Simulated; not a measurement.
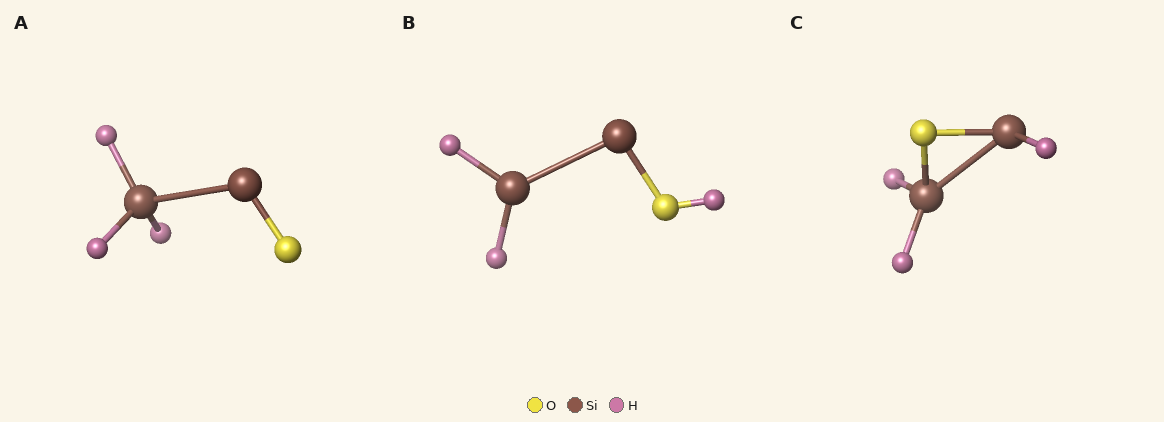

3 stationary structures of one formula. Charge 0, doublet. Geometries: PBE0-D4/def2-TZVP. Electronic energies: UHF-CCSD(T) (frozen core)/def2-TZVPP, without zero-point energy. No frequency run is at hand to confirm each as a minimum.

Question: Rank them by energy, lowest first.

Answer: C is lowest (C1); A lies 0.319 eV above it, B lies 0.504 eV above it.

The determinant isn't a pure spin state (⟨S²⟩ up to 0.93).

Cost: 3 timed runs behind this (CCSD(T)/def2-TZVPP; inputs of 6 atoms) needed 24 to 63 s of wall time each, on 2 threads of Arm Neoverse V2 or Intel Xeon 6975P-C. The hosts were shared, and the program was a development build.
